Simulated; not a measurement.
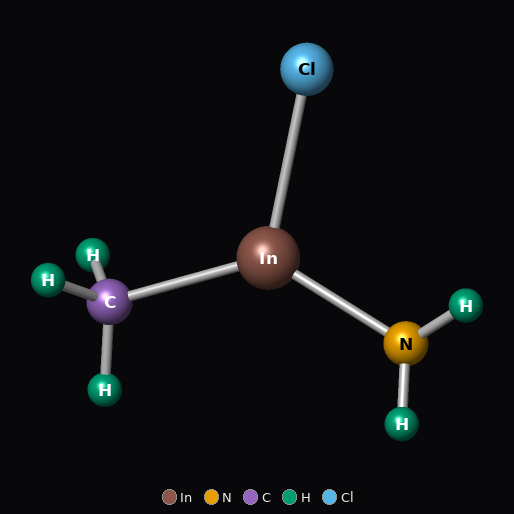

Harmonic vibrations computed with RKS PBE0-D4/def2-TZVP, core potentials on In at a stationary point of the same level.

> Minimum or transition state?

A minimum: no imaginary frequency, and the lowest mode lies at 40 cm⁻¹.

> List the wavenumbers.

21 modes: 40, 97, 117, 124, 300, 346, 348, 522, 624, 723, 730, 770, 1202, 1449, 1450, 1547, 3072, 3167, 3176, 3581, 3689 cm⁻¹.

Cost: the PBE0-D4/def2-TZVP vibrational analysis behind this (9 atoms in its input) took 1.8 min of wall time on 4 threads of Arm Neoverse V2. The host was shared with other jobs. The program was a development build.
